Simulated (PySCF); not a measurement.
**NMR shielding calculation of C$_{3}$H$_{5}$F$_{6}$GaO**

C$_{3}$H$_{5}$F$_{6}$GaO, SMILES [GaH3].OC(C(F)(F)F)C(F)(F)F, computed with GIAO BLYP/cc-pVDZ NMR shielding, non-relativistic, gas phase (PySCF 2.14.0).

The geometry comes from this level: GFN2-xTB. Figures and captions count atoms from 1; the log counts them from 0 in places.

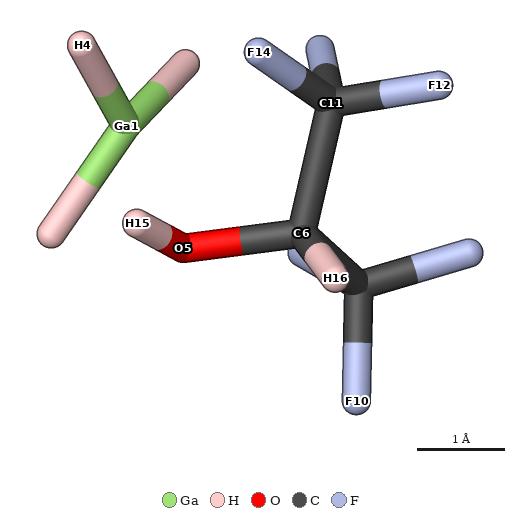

**Figure 1.** The input geometry (stick view, seen at a tilt; atoms are numbered from 1 in the order of the input). Sticks mark near contacts.

**Input**
```
{"job": {"kind": "nmr", "xc": "BLYP", "basis": "cc-pVDZ", "pop": false}, "charge": 0, "multiplicity": 1, "parts": [{"atoms": "0-3", "charge": 0, "multiplicity": 1}, {"atoms": "4-15", "charge": 0, "multiplicity": 1}]}
Ga    -0.916164    -0.040802    -0.055219
H      0.279124    -0.577268     0.768143
H     -1.035264    -0.513771    -1.527052
H     -1.350780     1.438524     0.237001
O     -3.311815    -0.386478    -0.163607
C     -3.706531    -0.949621     1.039584
C     -3.074194    -2.353396     1.045359
F     -1.804060    -2.297069     0.625643
F     -3.076617    -2.900689     2.256138
F     -3.730566    -3.168305     0.230167
C     -3.166537    -0.126455     2.227213
F     -3.728597    -0.475941     3.377933
F     -1.842114    -0.256192     2.352827
F     -3.425851     1.164917     2.020419
H     -3.696726     0.491426    -0.321704
H     -4.800226    -1.051019     1.141123
```

The first line tells a small driver script what to run in PySCF; the rest is the geometry in Å.

Run on 1 CPU thread, shared host.

Command:
```bash
OMP_NUM_THREADS=1 python <driver script> task.json out
```

**What the program printed**
```
coarse grid: 72296 points
cycle   1  E = -2715.9930137319  dE =  1.447e+00  |g| = 1.467e+00  |ddm| = 7.604e+00
cycle   2  E = -2714.8385200816  dE =  1.154e+00  |g| = 3.041e+00  |ddm| = 5.541e+00
cycle   3  E = -2716.3502083154  dE = -1.512e+00  |g| = 2.001e-01  |ddm| = 3.841e+00
cycle   4  E = -2716.3568374078  dE = -6.629e-03  |g| = 1.245e-01  |ddm| = 5.277e-01
cycle   5  E = -2716.3595354869  dE = -2.698e-03  |g| = 3.937e-02  |ddm| = 2.026e-01
cycle   6  E = -2716.3597977092  dE = -2.622e-04  |g| = 9.794e-03  |ddm| = 6.402e-02
cycle   7  E = -2716.3598188917  dE = -2.118e-05  |g| = 2.137e-03  |ddm| = 2.046e-02
cycle   8  E = -2716.3598198864  dE = -9.947e-07  |g| = 3.896e-04  |ddm| = 5.364e-03
final grid: 154608 points
cycle   9  E = -2716.3598134024  dE = -1.345e-07  |g| = 8.133e-04  |ddm| = 4.325e-03
cycle  10  E = -2716.3598130765  dE =  3.259e-07  |g| = 1.626e-03  |ddm| = 3.042e-03
cycle  11  E = -2716.3598135133  dE = -4.368e-07  |g| = 8.975e-05  |ddm| = 1.928e-03
cycle  12  E = -2716.3598135150  dE = -1.679e-09  |g| = 2.242e-05  |ddm| = 2.223e-04
cycle  13  E = -2716.3598135151  dE = -9.140e-11  |g| = 6.021e-06  |ddm| = 3.548e-05
converged SCF energy = -2716.3598135151

GIAO shielding tensors (ppm)
atom      isotropic    diamagn.    paramagn.     s11        s22        s33       span
  0 Ga    1548.062    2645.427   -1097.365   1437.634   1474.929   1731.622    293.988
  1 H       26.035      34.292      -8.257     19.052     23.393     35.660     16.608
  2 H       26.151      34.047      -7.896     18.837     23.548     36.069     17.231
  3 H       26.116      36.438     -10.322     18.661     25.205     34.482     15.820
  4 O      284.453     402.403    -117.950    245.272    279.775    328.311     83.039
  5 C      116.004     256.973    -140.968    102.609    117.598    127.806     25.197
  6 C       62.948     248.417    -185.469     52.243     66.057     70.543     18.300
  7 F      266.626     486.592    -219.966    201.869    271.855    326.154    124.286
  8 F      266.885     466.124    -199.239    200.550    272.841    327.265    126.715
  9 F      260.473     464.015    -203.541    188.929    255.898    336.593    147.664
 10 C       63.886     249.489    -185.602     53.191     66.949     71.519     18.328
 11 F      262.791     460.100    -197.309    192.482    268.706    327.184    134.702
 12 F      261.888     485.410    -223.522    202.352    268.733    314.579    112.227
 13 F      265.744     477.227    -211.483    194.697    270.858    331.678    136.981
 14 H       29.762      35.133      -5.371     22.452     25.910     40.926     18.474
 15 H       27.529      20.819       6.710     25.062     26.581     30.943      5.881

== part 1 alone, relaxed ==
coarse grid: 14832 points
cycle   1  E = -1926.6209564501  dE = -5.874e-01  |g| = 2.793e-01  |ddm| = 3.675e+00
cycle   2  E = -1926.6274007567  dE = -6.444e-03  |g| = 2.252e-01  |ddm| = 1.331e+00
cycle   3  E = -1926.6418217769  dE = -1.442e-02  |g| = 1.739e-02  |ddm| = 8.377e-01
cycle   4  E = -1926.6419500844  dE = -1.283e-04  |g| = 8.422e-04  |ddm| = 1.142e-01
cycle   5  E = -1926.6419504155  dE = -3.311e-07  |g| = 2.317e-04  |ddm| = 4.330e-03
final grid: 29408 points
cycle   6  E = -1926.6419194115  dE = -1.458e-08  |g| = 1.498e-04  |ddm| = 2.176e-03
cycle   7  E = -1926.6419194145  dE = -3.083e-09  |g| = 1.442e-04  |ddm| = 1.553e-03
cycle   8  E = -1926.6419194219  dE = -7.344e-09  |g| = 1.296e-05  |ddm| = 6.505e-04
cycle   9  E = -1926.6419194219  dE = -5.002e-11  |g| = 2.612e-07  |ddm| = 3.558e-05
converged SCF energy = -1926.6419194219

GIAO shielding tensors (ppm)
atom      isotropic    diamagn.    paramagn.     s11        s22        s33       span
  0 Ga    1320.305    2636.679   -1316.374   1129.723   1130.446   1700.745    571.023
  1 H       24.515      27.710      -3.195     19.077     22.212     32.255     13.178
  2 H       24.514      27.707      -3.193     19.079     22.210     32.254     13.176
  3 H       24.518      27.714      -3.196     19.077     22.210     32.265     13.188

== part 2 alone, relaxed ==
coarse grid: 12104 points
cycle   1  E = -789.3691389550  dE =  1.841e+00  |g| = 1.488e+00  |ddm| = 6.583e+00
cycle   2  E = -788.1477582602  dE =  1.221e+00  |g| = 3.104e+00  |ddm| = 5.501e+00
cycle   3  E = -789.7263099621  dE = -1.579e+00  |g| = 1.994e-01  |ddm| = 3.866e+00
cycle   4  E = -789.7323780976  dE = -6.068e-03  |g| = 1.236e-01  |ddm| = 5.028e-01
cycle   5  E = -789.7350971862  dE = -2.719e-03  |g| = 3.716e-02  |ddm| = 1.894e-01
cycle   6  E = -789.7353311470  dE = -2.340e-04  |g| = 8.812e-03  |ddm| = 5.649e-02
cycle   7  E = -789.7353461044  dE = -1.496e-05  |g| = 2.350e-03  |ddm| = 1.540e-02
cycle   8  E = -789.7353471135  dE = -1.009e-06  |g| = 3.799e-04  |ddm| = 3.566e-03
final grid: 125200 points
cycle   9  E = -789.7292229373  dE = -5.985e-05  |g| = 1.057e-02  |ddm| = 5.595e-02
cycle  10  E = -789.7291760341  dE =  4.690e-05  |g| = 1.979e-02  |ddm| = 3.691e-02
cycle  11  E = -789.7292415392  dE = -6.551e-05  |g| = 6.400e-04  |ddm| = 2.420e-02
cycle  12  E = -789.7292415914  dE = -5.223e-08  |g| = 3.572e-04  |ddm| = 1.333e-03
cycle  13  E = -789.7292416159  dE = -2.447e-08  |g| = 4.998e-05  |ddm| = 5.108e-04
cycle  14  E = -789.7292416162  dE = -3.793e-10  |g| = 2.032e-05  |ddm| = 9.164e-05
converged SCF energy = -789.7292416162

GIAO shielding tensors (ppm)
atom      isotropic    diamagn.    paramagn.     s11        s22        s33       span
  0 O      304.915     383.735     -78.820    268.234    299.816    346.695     78.461
  1 C      112.306     254.523    -142.217    100.689    110.361    125.869     25.180
  2 C       62.103     249.709    -187.606     53.942     64.357     68.010     14.068
  3 F      274.909     473.309    -198.400    208.518    282.634    333.574    125.055
  4 F      264.520     474.608    -210.088    195.197    264.075    334.287    139.090
  5 F      260.102     470.756    -210.654    188.598    253.163    338.545    149.947
  6 C       61.407     251.975    -190.568     54.763     61.868     67.590     12.827
  7 F      263.406     473.804    -210.398    192.427    267.022    330.769    138.342
  8 F      277.923     474.431    -196.508    212.807    284.328    336.636    123.829
  9 F      271.162     472.724    -201.561    192.474    270.988    350.025    157.551
 10 H       30.774      32.412      -1.638     21.595     28.669     42.059     20.464
 11 H       27.503      33.012      -5.508     25.371     27.285     29.855      4.484
```

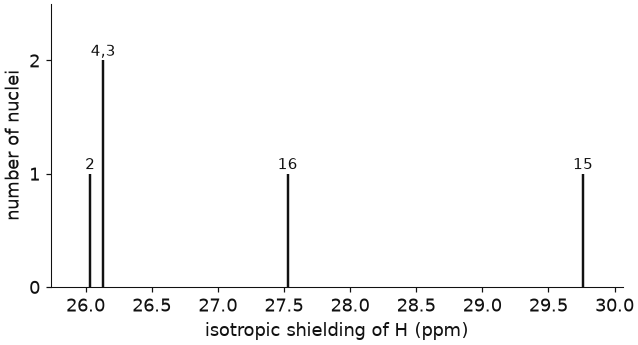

**Figure 2.** Isotropic shieldings of the hydrogen nuclei in this fixed geometry, labelled by atom number; shielding grows to the right, so chemical shift grows to the left. The least shielded is H2 (26.0 ppm), the most shielded H15 (29.8 ppm).

**Summary**

- outcome: converged
- total energy: −2716.359814 hartree
- HOMO: −5.98 eV
- LUMO: −0.91 eV
- dipole moment: 4.87 D
- isotropic shielding, Ga: 1548.1 ppm
- isotropic shielding, H: 26.0 to 29.8 ppm
- isotropic shielding, O: 284.5 ppm
- isotropic shielding, C: 62.9 to 116.0 ppm
- isotropic shielding, F: 260.5 to 266.9 ppm
- wall time: 2.3 min
- peak memory: 0.9 GiB

**Notes**

Spin–orbit coupling is left out, which matters for the heavy atoms.

Hardware: one thread of Arm Neoverse N1. The machine was shared with other jobs.
